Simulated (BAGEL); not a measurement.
# C2H4FNO (SMILES NC1(F)CO1) at RI-MP2/6-31G(d) (density fitting with qzvpp-jkfit, spherical functions)

Aim: the energy change on altering one bond length of C2H4FNO at RI-MP2/6-31G* (density fitting with qzvpp-jkfit, spherical functions), from 2 runs. 

Program for the calculation: BAGEL 1.2.2.

## 1. Starting point

C2H4FNO has 9 atoms, charge 0, and is taken as a singlet. As SMILES, `NC1(F)CO1`. Geometry: relaxed at PBE0-D4/def2-TZVP. This is one conformer, not always the lowest.

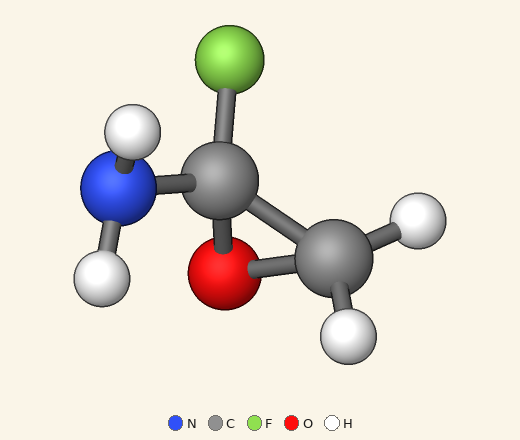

Viewed from a chosen angle; nitrogen blue, carbon grey, fluorine green, oxygen red, hydrogen white.

## 2. A single-point energy at RI-MP2/6-31G(d) (density fitting with qzvpp-jkfit, spherical functions)

job.json reads:

```json
{ "bagel" : [

{
  "title" : "molecule",
  "basis" : "6-31gs.json",
  "df_basis" : "qzvpp-jkfit",
  "angstrom" : true,
  "geometry" : [
    { "atom" : "N", "xyz" : [   -0.275500,    1.234500,    0.644100 ] },
    { "atom" : "C", "xyz" : [    0.424000,    0.227000,   -0.036500 ] },
    { "atom" : "F", "xyz" : [    1.739500,    0.303100,    0.279000 ] },
    { "atom" : "C", "xyz" : [   -0.054500,   -1.069100,   -0.506300 ] },
    { "atom" : "O", "xyz" : [    0.144700,    0.081800,   -1.367600 ] },
    { "atom" : "H", "xyz" : [   -0.209800,    1.133000,    1.647300 ] },
    { "atom" : "H", "xyz" : [   -1.240500,    1.274000,    0.351000 ] },
    { "atom" : "H", "xyz" : [   -1.093500,   -1.353900,   -0.363500 ] },
    { "atom" : "H", "xyz" : [    0.653900,   -1.876800,   -0.664800 ] }
  ]
},
{
  "title" : "hf"
},
{
  "title" : "mp2",
  "ncore" : 5
}

]}
```

The basis set 6-31G* is read from a file made from the Basis Set Exchange's data (not shown).

On the command line:

```
$ BAGEL_NUM_THREADS=1 BAGEL job.json > job.out
```

Standard output:

```text
* using 1 threads per process

  ===============================================================
  ===============================================================

  *** Geometry ***

  { "atom" : "N", "xyz" : [     -0.520620,      2.332867,      1.217173 ] },
  { "atom" : "C", "xyz" : [      0.801244,      0.428968,     -0.068975 ] },
  { "atom" : "F", "xyz" : [      3.287179,      0.572776,      0.527234 ] },
  { "atom" : "C", "xyz" : [     -0.102990,     -2.020306,     -0.956768 ] },
  { "atom" : "O", "xyz" : [      0.273443,      0.154580,     -2.584389 ] },
  { "atom" : "H", "xyz" : [     -0.396465,      2.141060,      3.112946 ] },
  { "atom" : "H", "xyz" : [     -2.344205,      2.407511,      0.663294 ] },
  { "atom" : "H", "xyz" : [     -2.066416,     -2.558500,     -0.686915 ] },
  { "atom" : "H", "xyz" : [      1.235692,     -3.546638,     -1.256290 ] },

  Number of auxiliary basis functions:      453

  Since a DF basis is specified, we compute 2- and 3-index integrals:
    o Being stored without compression. Storage requirement is 0.022 GB

  Number of basis functions:       78
  Number of electrons      :       40

    * METHOD: MOLECULE                             0.21

  *** RHF ***

  === Nuclear Repulsion ===
   189.1234960813

      * DIIS with orbital gradients will be used.

  === RHF iteration (6-31gs.json) ===
      0       -306.50749000          0.02331769           0.05
      1       -306.68212406          0.01429914           0.04
      2       -306.75611591          0.00195063           0.04
      3       -306.75800078          0.00077181           0.05
      4       -306.75827605          0.00014028           0.04
      5       -306.75829179          0.00005509           0.04
      6       -306.75829412          0.00002288           0.04
      7       -306.75829463          0.00000547           0.04
      8       -306.75829465          0.00000251           0.04
      9       -306.75829466          0.00000078           0.04
     10       -306.75829466          0.00000038           0.04
     11       -306.75829466          0.00000012           0.04
     12       -306.75829466          0.00000005           0.04
     13       -306.75829466          0.00000002           0.04
     14       -306.75829466          0.00000001           0.04
    * SCF iteration converged.

    * Permanent dipole moment:
           (    1.004558,     0.776250,    -0.889157) a.u.

    * METHOD: HF                                   0.80

  *** RHF ***

  === Nuclear Repulsion ===
   189.1234960813

      * DIIS with orbital gradients will be used.

  === RHF iteration (6-31gs.json) ===
      0       -306.75829466          0.00000000           0.04
    * SCF iteration converged.

    * Permanent dipole moment:
           (    1.004558,     0.776250,    -0.889156) a.u.

  === DF-MP2 calculation ===

    * freezing 5 orbitals
    * 3-index integral transformation done
    * assembly done

      MP2 correlation energy:   -0.7579157372      0.04

      MP2 total energy:       -307.5162103929

    * METHOD: MP2                                  0.15

  ===============================================================
```

Wall time 1.3 s (1 thread of Arm Neoverse V1, shared host); peak memory 0.1 GiB.

## 3. The distorted shape at the same level

input.json reads:

```json
{ "bagel": [

{
  "title": "molecule",
  "basis": "6-31gs.json",
  "df_basis": "qzvpp-jkfit",
  "angstrom": true,
  "geometry": [
    { "atom": "N", "xyz": [       0.971254,       1.576247,       0.472746 ] },
    { "atom": "C", "xyz": [       1.670754,       0.568747,      -0.207854 ] },
    { "atom": "F", "xyz": [       2.986254,       0.644847,       0.107646 ] },
    { "atom": "C", "xyz": [       1.192254,      -0.727353,      -0.677654 ] },
    { "atom": "O", "xyz": [       1.391454,       0.423547,      -1.538954 ] },
    { "atom": "H", "xyz": [       1.036954,       1.474747,       1.475946 ] },
    { "atom": "H", "xyz": [       0.006254,       1.615747,       0.179646 ] },
    { "atom": "H", "xyz": [      -1.093500,      -1.353900,      -0.363500 ] },
    { "atom": "H", "xyz": [       1.900654,      -1.535053,      -0.836154 ] }
  ]
},

{
  "title": "hf"
},

{
  "title": "mp2",
  "ncore": 5
}

]}
```

The basis set 6-31G* is read from a file made from the Basis Set Exchange's data (not shown).

On the command line:

```
$ BAGEL_NUM_THREADS=1 BAGEL input.json > input.out
```

Standard output:

```text
* using 1 threads per process

  ===============================================================
  ===============================================================

  *** Geometry ***

  { "atom" : "N", "xyz" : [      1.835404,      2.978675,      0.893360 ] },
  { "atom" : "C", "xyz" : [      3.157267,      1.074776,     -0.392787 ] },
  { "atom" : "F", "xyz" : [      5.643202,      1.218584,      0.203421 ] },
  { "atom" : "C", "xyz" : [      2.253034,     -1.374498,     -1.280580 ] },
  { "atom" : "O", "xyz" : [      2.629467,      0.800388,     -2.908202 ] },
  { "atom" : "H", "xyz" : [      1.959559,      2.786868,      2.789134 ] },
  { "atom" : "H", "xyz" : [      0.011818,      3.053319,      0.339482 ] },
  { "atom" : "H", "xyz" : [     -2.066416,     -2.558500,     -0.686915 ] },
  { "atom" : "H", "xyz" : [      3.591716,     -2.900830,     -1.580102 ] },

  Number of auxiliary basis functions:      453

  Since a DF basis is specified, we compute 2- and 3-index integrals:
    o Being stored without compression. Storage requirement is 0.022 GB

  Number of basis functions:       78
  Number of electrons      :       40

    * METHOD: MOLECULE                             0.21

  *** RHF ***

  === Nuclear Repulsion ===
   185.5362951829

      * DIIS with orbital gradients will be used.

  === RHF iteration (6-31gs.json) ===
      0       -306.26760570          0.02340881           0.05
      1       -306.44389430          0.01554223           0.05
      2       -306.53670007          0.00260826           0.04
      3       -306.54022256          0.00124186           0.05
      4       -306.54113769          0.00029103           0.05
      5       -306.54124799          0.00011596           0.04
      6       -306.54126343          0.00006048           0.04
      7       -306.54126757          0.00001268           0.04
      8       -306.54126775          0.00000498           0.04
      9       -306.54126777          0.00000263           0.04
     10       -306.54126778          0.00000085           0.04
     11       -306.54126778          0.00000044           0.04
     12       -306.54126778          0.00000017           0.04
     13       -306.54126778          0.00000008           0.04
     14       -306.54126778          0.00000003           0.04
     15       -306.54126778          0.00000001           0.04
     16       -306.54126778          0.00000001           0.04
    * SCF iteration converged.

    * Permanent dipole moment:
           (    0.285345,     0.404955,    -0.773690) a.u.

    * METHOD: HF                                   0.90

  *** RHF ***

  === Nuclear Repulsion ===
   185.5362951829

      * DIIS with orbital gradients will be used.

  === RHF iteration (6-31gs.json) ===
      0       -306.54126778          0.00000001           0.04
    * SCF iteration converged.

    * Permanent dipole moment:
           (    0.285345,     0.404954,    -0.773690) a.u.

  === DF-MP2 calculation ===

    * freezing 5 orbitals
    * 3-index integral transformation done
    * assembly done

      MP2 correlation energy:   -0.7969557546      0.04

      MP2 total energy:       -307.3382235323

    * METHOD: MP2                                  0.14

  ===============================================================
```

Wall time 1.4 s (1 thread of Arm Neoverse V1, shared host); peak memory 0.1 GiB.

## 4. Outcome

Level: RI-MP2/6-31G* (density fitting with qzvpp-jkfit, spherical functions), 5 core orbitals frozen.

| quantity | value |
| --- | --- |
| first shape: total energy | -307.51621 Eh |
| first shape: correlation energy (5 core orbitals frozen) | -757.9 mEh |
| distorted shape: total energy | -307.33822 Eh |
| distorted shape: correlation energy (5 core orbitals frozen) | -797.0 mEh |
| energy change with the C4–H8 bond stretched from 1.087 to 2.391 Å | 4.843 eV |

**Reading.** One bond (distorted shape) is far stretched, which a spin-restricted single reference describes badly; perturbation theory on it can break down and give far too much correlation. With the C4–H8 bond stretched from 1.087 to 2.391 Å the energy rises by 4.84 eV (467 kJ/mol). The first shape isn't relaxed at this level, so the change isn't measured from a minimum. A restricted reference can't describe the breaking bond well at this length.
